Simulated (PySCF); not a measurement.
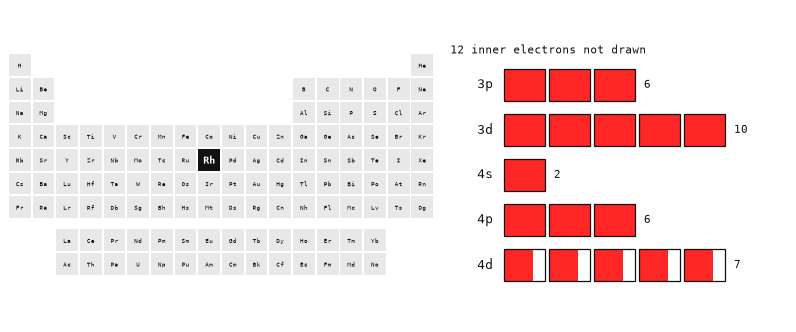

Fig. 1: Left, the place of rhodium in the periodic table; right, the outer shells of the nominal configuration: a box for each of the 2l + 1 orbitals, shaded by the share of the shell that is filled, with the electron count at the right.

**Run report: Rh²⁺, atomic calculation**

- system: Rh²⁺, configuration 1s2 2s2 2p6 3s2 3p6 3d10 4s2 4p6 4d7, multiplicity 4.
- method: unrestricted PBE0, jorge-DZP-DKH, spin-free X2C-1e, Gaussian nucleus (PySCF)

Input file:
```python
from pyscf import gto, scf, dft, mp, cc
import basis_set_exchange as bse
mol = gto.M(atom="Rh 0 0 0", charge=2, spin=3, symmetry="D2h",
            basis=gto.basis.parse(bse.get_basis("jorge-DZP-DKH", elements=["Rh"], fmt="nwchem", header=False)),
            nucmod="G")
mf = dft.UKS(mol, xc="PBE0").sfx2c1e()
mf.irrep_nelec = {'Ag': (8, 7), 'B1g': (2, 2), 'B2g': (2, 1), 'B3g': (2, 1), 'B1u': (3, 3), 'B2u': (3, 3), 'B3u': (3, 3)}
mf.kernel()
```

The script is an equivalent of what the driver set up; the driver started from orbitals of its own, so the log can be shorter than this script's would be, and it computed the properties (radii, ⟨L²⟩, response) afterwards. It held the occupations shell by shell, which the script's counts by irreducible representation don't always enforce.

Hardware: 1 thread of Arm Neoverse V1, 23 GiB of memory available, shared host.

The run was one of a batch that the task file lists, launched with:
```bash
OMP_NUM_THREADS=1 python <driver script> TASK.json OUT
```

Output (extracts):
```
damping factor = 0
level_shift factor = 0
DIIS = <class 'pyscf.scf.diis.CDIIS'>
diis_start_cycle = 1
diis_space = 10
diis_damp = 0
SCF conv_tol = 1e-09
SCF conv_tol_grad = None
number electrons alpha = 23  beta = 20
XC functionals = PBE0
    C. Adamo and V. Barone.,  J. Chem. Phys. 110, 6158 (1999)
    M. Ernzerhof and G. E. Scuseria.,  J. Chem. Phys. 110, 5029 (1999)
cycle= 1 E= -4779.83720450115  delta_E= -0.00631  |g|= 0.0137  |ddm|= 0.0793
cycle= 2 E= -4779.83723689424  delta_E= -3.24e-05  |g|= 0.00325  |ddm|= 0.0123
cycle= 3 E= -4779.83724041115  delta_E= -3.52e-06  |g|= 0.000539  |ddm|= 0.00351
cycle= 4 E= -4779.83724049205  delta_E= -8.09e-08  |g|= 1.91e-05  |ddm|= 0.00045
cycle= 5 E= -4779.83724049234  delta_E= -2.92e-10  |g|= 2.06e-06  |ddm|= 3.11e-05
converged SCF energy = -4779.83724049234  <S^2> = 3.7511011  2S+1 = 4.0005505
```

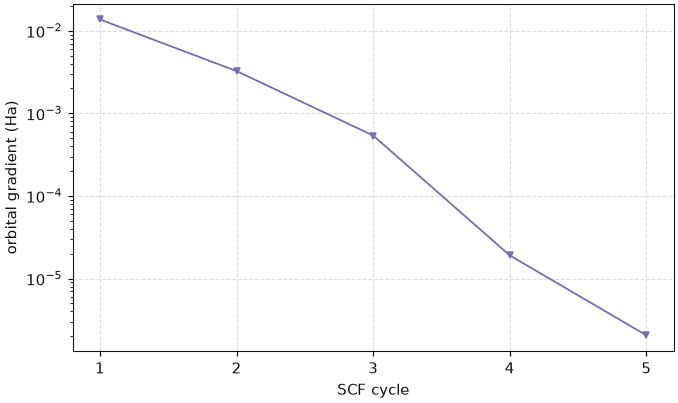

Fig. 2: Convergence: orbital gradient against the SCF cycle. The residual falls at every step. It goes from 0.014 to 2.1×10⁻⁶ in 5 steps.

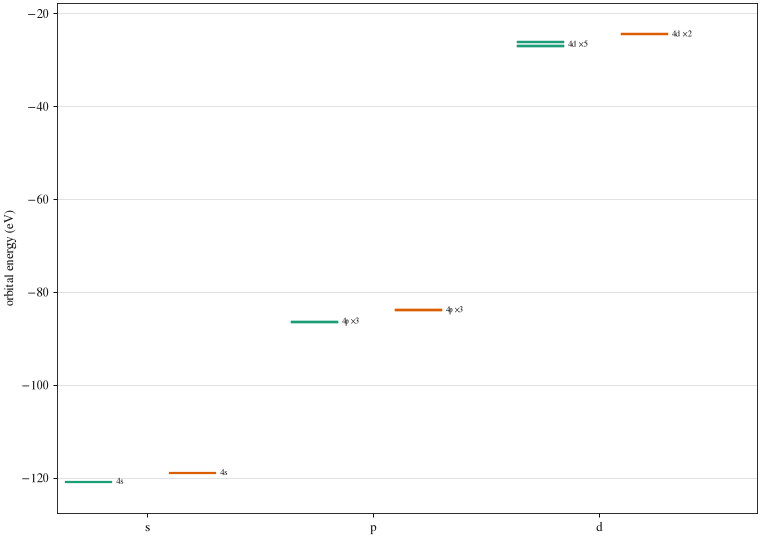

Fig. 3: Orbital energies of the mean field, from the top down to −120.9 eV, by angular momentum, α spin at the left of each column and β at the right; ×n counts the orbitals under one label. The highest filled orbital is 4d β at −24.6 eV, the lowest empty one d β at −20.0 eV.

Results in brief:

- outcome: converged
- total energy: −4779.8372 hartree
- ⟨S²⟩: 3.751
- ⟨L²⟩: 12.01
- SCF iterations: 5
- wall time: 1 s
